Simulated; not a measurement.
**Single-point calculation, with input and output: C4H10OS (charge +1)**

C4H10OS (diethyl sulfoxide), charge +1, multiplicity 2, computed with HF/6-31G*, UHF.

The geometry is that of the parent species in another charge or spin state. The geometry comes from this level: PBE0-D4/def2-TZVP.

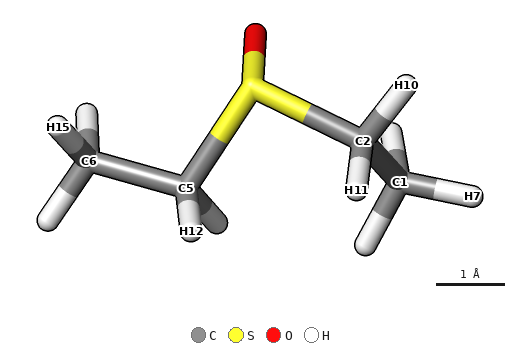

**Figure 1.** The input geometry (stick view, seen at a tilt; atoms are numbered from 1 in the order of the input). Bond lengths as drawn: C–C 1.51 Å, C–H 1.09 Å, C–S 1.81 to 1.82 Å and O–S 1.49 Å.

**Summary**

| quantity | value |
| --- | --- |
| outcome | converged |
| total energy | −629.335242 hartree |
| basis functions | 108 |
| ⟨S²⟩ | 0.771 |
| SCF solution under orbital rotations | stable |
| HOMO (either spin) | −17.73 eV |
| LUMO (either spin) | −5.02 eV |
| hardware | 1 thread of Intel Xeon (Granite Rapids), 16 GiB of memory available, shared host |
| wall time | 8.7 s |
| peak memory | 0.53 GiB |

**The input**
```yaml
crystal:
  periodic: [false, false, false]
  atoms:
    - {symbol: C, position_ang: [-0.123020, 0.241500, 2.156020]}
    - {symbol: C, position_ang: [0.469190, -0.914860, 1.380160]}
    - {symbol: S, position_ang: [-0.259830, -1.142400, -0.268340]}
    - {symbol: O, position_ang: [-1.728310, -0.972440, -0.119940]}
    - {symbol: C, position_ang: [0.362620, 0.371380, -1.040950]}
    - {symbol: C, position_ang: [-0.193760, 0.479470, -2.445930]}
    - {symbol: H, position_ang: [0.152180, 0.168120, 3.210080]}
    - {symbol: H, position_ang: [0.227550, 1.207140, 1.789040]}
    - {symbol: H, position_ang: [-1.212030, 0.218420, 2.081640]}
    - {symbol: H, position_ang: [0.263620, -1.865280, 1.879430]}
    - {symbol: H, position_ang: [1.551920, -0.842030, 1.242500]}
    - {symbol: H, position_ang: [1.454880, 0.306550, -1.032990]}
    - {symbol: H, position_ang: [0.046800, 1.214980, -0.423520]}
    - {symbol: H, position_ang: [0.137910, 1.406740, -2.917150]}
    - {symbol: H, position_ang: [0.134950, -0.355450, -3.069080]}
    - {symbol: H, position_ang: [-1.284680, 0.478150, -2.420960]}
basis:
  gaussian:
    orbitals: 6-31G_st_-spherical.json
total_charge: 1
magnetization:
  spin_polarized: true
  initial_magnetization: 1
hamiltonian:
  xc: hf
accuracy: high
output: {orbitals: {seedname: orbitals}}
```

Launch command:
```bash
dft run run.yaml --threads 1 --pin off --max-ram 3480MiB --events-out events.jsonl --progress --plain --runs-dir runs
```

**Log**
```
Functional definition: HF
  name "HF"
  exchange = exact_x
  correlation = 0
2736 factors; integrals over basis functions are off by at most 9.3e-9 eV
mean field evaluation 1: about -17117.3608 eV, gradient 3.7e1 eV
mean field evaluation 2: about -17117.5053 eV, gradient 3.7e1 eV
mean field evaluation 4: about -17124.3021 eV, gradient 5.1e0 eV
mean field evaluation 8: about -17125.0641 eV, gradient 6.2e-1 eV
mean field evaluation 16: about -17125.0844 eV, gradient 4.9e-6 eV
mean field evaluation 32: about -17125.0271 eV, gradient 4.8e-1 eV
mean field evaluation 64: about -17124.1461 eV, gradient 5.1e0 eV
mean field -17125.08435670 eV, -629.3352423096 hartree, gradient 2.5e-8 eV, S^2 0.770942; 1 other end points of the search recorded, 0 dependent functions left out
reference -17125.08435670 eV, -629.3352423096 hartree; 29, 28 occupied and 79, 80 virtual orbitals, 2736 factors
Total energy: -17125.08435670 eV, -629.3352423096 hartree
```
